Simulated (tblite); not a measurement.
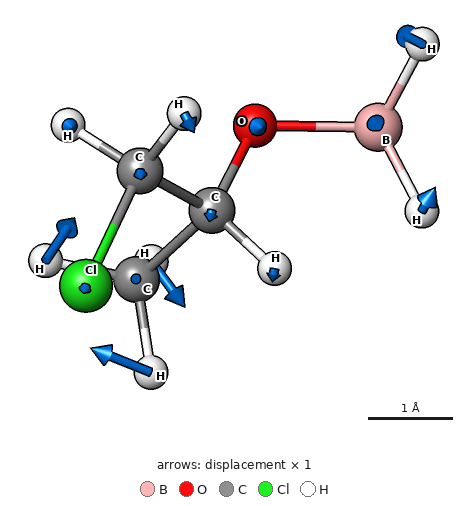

A relaxation of C₃H₈BClO. The starting structure is drawn; blue arrows show the displacements, at their true length. The two geometries are superimposed by the best rigid fit.

The picture is a ball-and-stick view, seen from a free direction.

These are results of tblite 0.8.0, GFN2-xTB geometry optimisation, gas phase, not measurements. 

Q: Atoms of which element are displaced furthest, and by how much?

A: Hydrogen: up to 0.90 Å, against 0.27 Å for oxygen.

Q: What did the optimiser do to the structure, and how much energy did it gain?

A: The energy falls by 1.426 eV in 96 geometry steps. An H atom moves most after the best rigid fit: 0.90 Å. Largest moves by element: H 0.90 Å, O 0.27 Å, B 0.26 Å, C 0.16 Å, Cl 0.13 Å. Among the contacts that change: B–O 1.475 → 1.323 Å, C–H 1.133 → 1.086 Å, B–H 1.208 → 1.171 Å, C–O 1.377 → 1.413 Å. Bond angles that change, for instance: B–O–C 114.0° → 124.9°, H–B–H 112.4° → 122.3°, O–C–C 114.5° → 106.8°. Among other motions, groups turn about C–C by about 45°. Cost: 1.7 s on 1 thread of Intel(R) Xeon(R) Processor @ 2.50GHz, on a shared host.
